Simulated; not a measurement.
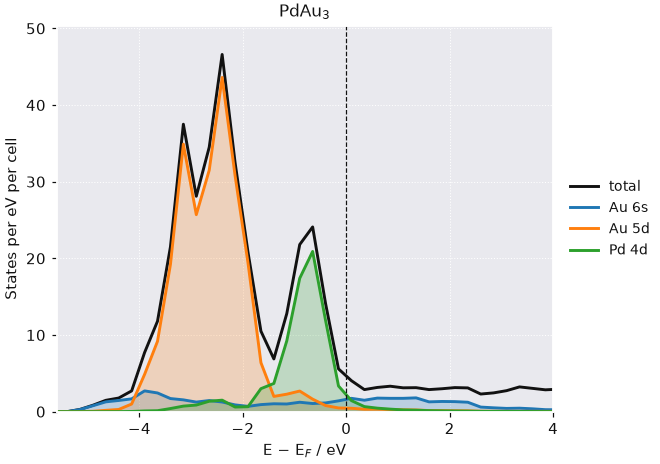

Density of states. Energies are counted from the Fermi level. The partial curves are projected on Löwdin-orthogonalised atomic shells; they sum to less than the total at higher energies, where shells without a projector contribute.

System: PdAu₃, space group Cmmm (No. 65), 8 atoms in the cell.

Space group Cmmm (No. 65). a = 7.160 Å, b = 10.111 Å, c = 3.139 Å, α = 90.00°, β = 90.00°, γ = 90.00°
```
atom  site  symmetry       x       y       z
  Au    4f     ..2/m  0.2500  0.7500  0.5000
  Pd    2a       mmm  0.0000  0.0000  0.0000
  Au    2b       mmm  0.5000  0.0000  0.0000
```

DFT with r2SCAN, PAW plane waves, no spin polarisation, 7×6×6 k mesh, cold smearing of 0.083 eV.

Metal or insulator, and how many states lie at the Fermi level?

Answer. It is a metal. The density of states at the Fermi level isn't well fixed here: it changes fast, and within 0.3 eV it runs from 3.1 to 11 per eV and cell.

Where is the centre of the Au 5d band?

Answer. Over the range shown, the centre of the Au 5d weight lies 2.6 eV below the Fermi level, and the shell is essentially full.

The structure was built from a prototype or by substitution, so it need not be a known phase. The cell is at −18 GPa in this functional. Spin-orbit coupling is left out, which matters for Au.

Run time: the run behind this (8 atoms in its input) took 3.4 min of wall time on one thread (processor not recorded). The program was a development build.
